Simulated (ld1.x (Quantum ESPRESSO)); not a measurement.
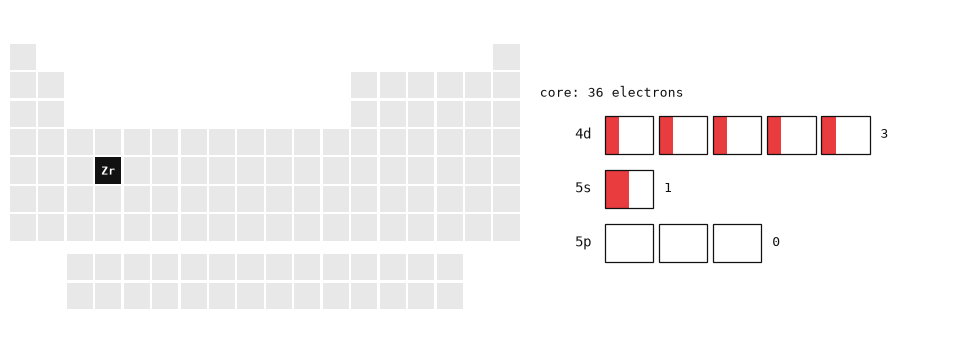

**Figure 1.** Left, the place of zirconium in the periodic table; right, the valence shells of the reference configuration: a box for each of the 2l + 1 orbitals, shaded by the share of the shell that is filled, with the electron count at the right.

**Pseudopotential generation, with input and output: Zr**

System: zirconium (Zr, Z = 40), core [Kr], reference valence 4d3 5s1 5p0, valence charge 4.
Method: PAW potential, LDA (PZ), fully relativistic, made with ld1.x (Quantum ESPRESSO) 7.5.

### The input
```
 &input
   title='Zr', zed=40., rel=2, dft='PZ', iswitch=3,
   config='[Kr] 4d3 5s1 5p0', rel_dist='average',
   nld=5, rlderiv=4.00, eminld=-2.0, emaxld=5.0, deld=0.02
 /
 &inputp
   pseudotype=3, lpaw=.true., tm=.true., lloc=-1, rcloc=2.95,
   nlcc=.true.,
   which_augfun='PSQ', rmatch_augfun_nc=.true.,
   file_pseudopw='Zr.UPF', file_wfcaegen='ae.wfc', file_wfcncgen='nc.wfc', file_beta='beta', file_chi='chi', file_wfcusgen='us.wfc'
 /
6
5S  1  0   1.00   0.00  2.05  2.90  0.0
5S  1  0   0.00   3.95  2.05  2.90  0.0
5P  2  1   0.00   0.00  2.90  3.70  0.0
5P  2  1   0.00   0.90  2.90  3.70  0.0
4D  3  2   3.00   0.00  2.50  2.90  0.0
4D  3  2   0.00   0.50  2.50  2.90  0.0
 &test
   configts(1)='4d3 5s1 5p0'
 /
```

Command:
```bash
ld1.x < Zr.in > Zr.out
```

### Log
```
     Program LD1 v.7.5
     --------------------------- All-electron run ----------------------------

     Zr
     dirac relativistic calculation

     atomic number is 40.00
     dft =PZ   lsd =0 sic =0 latt =0  beta=0.20 tr2=1.0E-14
     Exchange-correlation= PZ
                           (   1   1   0   0   0   0   0)
     mesh =1225 r(mesh) = 100.59681 a.u. xmin = -7.00 dx = 0.01250
     1 Ry =  13.60569312 eV, c = 137.03599908

     n l j   nl                  e(Ry)          e(Ha)          e(eV)
     Spin orbit split results
     1 0 0.5 1S 1( 2.00)     -1307.4837      -653.7418    -17789.2217
     2 0 0.5 2S 1( 2.00)      -181.0312       -90.5156     -2463.0547
     2 1 0.5 2P 1( 2.00)      -165.8290       -82.9145     -2256.2186
     2 1 1.5 2P 1( 4.00)      -159.5295       -79.7647     -2170.5088
     3 0 0.5 3S 1( 2.00)       -29.4899       -14.7449      -401.2305
     3 1 0.5 3P 1( 2.00)       -23.8274       -11.9137      -324.1889
     3 1 1.5 3P 1( 4.00)       -22.8231       -11.4115      -310.5235
     4 0 0.5 4S 1( 2.00)        -3.8546        -1.9273       -52.4443
     4 1 0.5 4P 1( 2.00)        -2.3356        -1.1678       -31.7778
     4 1 1.5 4P 1( 4.00)        -2.2047        -1.1024       -29.9971
     3 2 1.5 3D 1( 4.00)       -12.7983        -6.3991      -174.1297
     3 2 2.5 3D 1( 6.00)       -12.6147        -6.3073      -171.6311
     4 2 1.5 4D 1( 1.20)        -0.1879        -0.0939        -2.5562
     4 2 2.5 4D 1( 1.80)        -0.1797        -0.0898        -2.4443
     5 0 0.5 5S 1( 1.00)        -0.2966        -0.1483        -4.0350
     5 1 0.5 5P 1( 0.00)        -0.0980        -0.0490        -1.3335
     5 1 1.5 5P 1( 0.00)        -0.0916        -0.0458        -1.2469
     Averaged results
     1 0     1S 1( 2.00)     -1307.4837      -653.7418    -17789.2217
     2 0     2S 1( 2.00)      -181.0312       -90.5156     -2463.0547
     2 1     2P 1( 6.00)      -161.6293       -80.8147     -2199.0787
     3 0     3S 1( 2.00)       -29.4899       -14.7449      -401.2305
     3 1     3P 1( 6.00)       -23.1579       -11.5789      -315.0786
     4 0     4S 1( 2.00)        -3.8546        -1.9273       -52.4443
     4 1     4P 1( 6.00)        -2.2484        -1.1242       -30.5906
     3 2     3D 1(10.00)       -12.6881        -6.3441      -172.6305
     4 2     4D 1( 3.00)        -0.1829        -0.0915        -2.4891
     5 0     5S 1( 1.00)        -0.2966        -0.1483        -4.0350
     5 1     5P 1( 0.00)        -0.0938        -0.0469        -1.2758

     final scf error:  5.1E-15 reached in  36 iterations

     Etot =   -7189.951380 Ry,   -3594.975690 Ha,  -97824.272050 eV

     Ekin =    7427.987629 Ry,    3713.993815 Ha,  101062.920202 eV
     Encl =  -17365.592149 Ry,   -8682.796075 Ha, -236270.917679 eV
     Eh   =    2968.009210 Ry,    1484.004605 Ha,   40381.822494 eV
     Exc  =    -220.356070 Ry,    -110.178035 Ha,   -2998.097067 eV

     normalization and overlap integrals

     s(1S/1S) =  1.000000  <r> =   0.0371  <r2> =    0.0019  r(max) =   0.0241
     s(2S/2S) =  1.000000  <r> =   0.1625  <r2> =    0.0312  r(max) =   0.1368
     s(2P/2P) =  1.000000  <r> =   0.1387  <r2> =    0.0236  r(max) =   0.1066
     s(2P/2P) =  1.000000  <r> =   0.1431  <r2> =    0.0250  r(max) =   0.1107
     s(3S/3S) =  1.000000  <r> =   0.4592  <r2> =    0.2420  r(max) =   0.4111
     s(3P/3P) =  1.000000  <r> =   0.4555  <r2> =    0.2422  r(max) =   0.3960
     s(3P/3P) =  1.000000  <r> =   0.4661  <r2> =    0.2533  r(max) =   0.4060
     s(4S/4S) =  1.000000  <r> =   1.2157  <r2> =    1.6798  r(max) =   1.0764
     s(4P/4P) =  1.000000  <r> =   1.3562  <r2> =    2.1182  r(max) =   1.1602
     s(4P/4P) =  1.000000  <r> =   1.3893  <r2> =    2.2239  r(max) =   1.1896
     s(3D/3D) =  1.000000  <r> =   0.4508  <r2> =    0.2460  r(max) =   0.3451
     s(3D/3D) =  1.000000  <r> =   0.4543  <r2> =    0.2498  r(max) =   0.3495
     s(4D/4D) =  1.000000  <r> =   2.4906  <r2> =    7.9677  r(max) =   1.6464
     s(4D/4D) =  1.000000  <r> =   2.5301  <r2> =    8.2363  r(max) =   1.6672
     s(5S/5S) =  1.000000  <r> =   3.8506  <r2> =   17.0009  r(max) =   3.1935
     s(5P/5P) =  1.000000  <r> =   5.3431  <r2> =   33.2957  r(max) =   4.3108
     s(5P/5P) =  1.000000  <r> =   5.4839  <r2> =   35.0680  r(max) =   4.4199

     ------------------------ End of All-electron run ------------------------

     --------------------- Generating PAW atomic setup --------------------

      Generating local potential from pseudized AE potential:
      Matching radius rcloc =   2.9500

      Local pseudo, rcloc= 2.963 Estimated cut-off energy=     2.79 Ry

      Computing core charge for nlcc:

       r > 1.91 : true rho core
       r < 1.91 : rho core = a sin(br)/r    a=   2.79  b=   1.39

      Integrated core pseudo-charge :   5.06

     Fully relativistic calculation: |psi|^2

     Wfc 5S LC norm =  0.99997442 SC norm =  0.00002452 missing  0.00000105
     Speed at rcutus      0.416 a.u.,  v/c =  0.003033,  (v/c)^2 =  0.00000920

     Wfc 5P LC norm =  0.99998720 SC norm =  0.00001271 missing  0.00000009
     Speed at rcutus      0.288 a.u.,  v/c =  0.002099,  (v/c)^2 =  0.00000441

     Wfc 5P LC norm =  0.99998784 SC norm =  0.00001025 missing  0.00000191
     Speed at rcutus      0.282 a.u.,  v/c =  0.002061,  (v/c)^2 =  0.00000425

     Wfc 4D LC norm =  0.99993123 SC norm =  0.00006877 missing  0.00000001
     Speed at rcutus      0.392 a.u.,  v/c =  0.002861,  (v/c)^2 =  0.00000819

     Wfc 4D LC norm =  0.99993302 SC norm =  0.00006607 missing  0.00000091
     Speed at rcutus      0.397 a.u.,  v/c =  0.002894,  (v/c)^2 =  0.00000838
      Wfc-us  5S rcutus= 2.890  Estimated cut-off energy=    14.56 Ry
      Wfc-us  5S rcutus= 2.890  Estimated cut-off energy=    12.49 Ry
      Wfc-us  5P rcutus= 3.710  Estimated cut-off energy=     5.29 Ry
      Wfc-us  5P rcutus= 3.710  Estimated cut-off energy=     5.26 Ry
      Wfc-us  5P rcutus= 3.710  Estimated cut-off energy=     7.54 Ry
      Wfc-us  5P rcutus= 3.710  Estimated cut-off energy=     7.36 Ry
      Wfc-us  4D rcutus= 2.890  Estimated cut-off energy=    13.80 Ry
      Wfc-us  4D rcutus= 2.890  Estimated cut-off energy=    13.78 Ry
      Wfc-us  4D rcutus= 2.890  Estimated cut-off energy=    22.54 Ry
      Wfc-us  4D rcutus= 2.890  Estimated cut-off energy=    22.27 Ry

     Required augmentation: PSQ   radius:    3.700000

     Q pseudized with Bessel functions
     Expected ecutrho=      69.9766 due to l1=  2   l2=  2

 %%%%%%%%%%%%%%%%%%%%%%%%%%%%%%%%%%%%%%%%%%%%%%%%%%%%%%%%%%%%%%%%%%%%%%%%%%%%%%
     Error in routine new_paw_hamiltonian (1):
     negative rho
 %%%%%%%%%%%%%%%%%%%%%%%%%%%%%%%%%%%%%%%%%%%%%%%%%%%%%%%%%%%%%%%%%%%%%%%%%%%%%%

     stopping ...
```

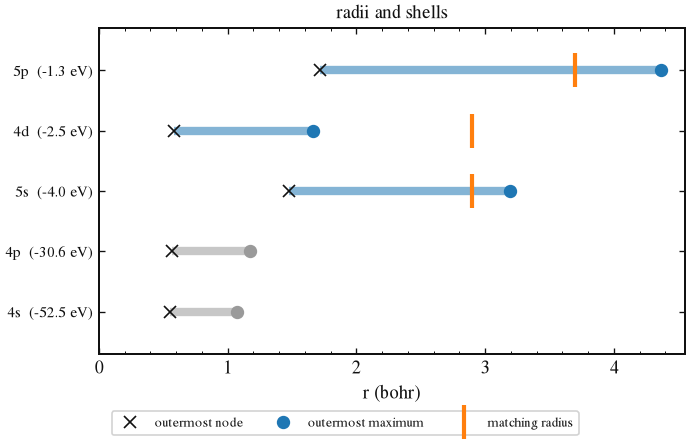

**Figure 2.** Outer shells of the all-electron reference atom: each bar runs from the outermost node (or the nucleus) to the outermost maximum of u(r); the tick is the radius chosen for the pseudo-wave. Shells without a tick have no pseudo-wave of their own. Levels, nodes and maxima are from ld1.x, scalar-relativistic.

- Radii against the shells: 5s: 2.90 bohr, between node and maximum; 4d: 2.90 bohr, outside the maximum; 5p: 3.70 bohr, between node and maximum.

### What the run reported

```tsv
quantity	value
outcome	ended with an error
hardware	1 CPU thread, shared host
```

### Diagnosis

The generator stopped with the message “new_paw_hamiltonian: negative rho”. In words: the spherical valence density built from the smooth waves and the augmentation charge turned negative at some radius.

The calculation behind this lasted 0.24 s of wall time on one thread (processor not recorded).
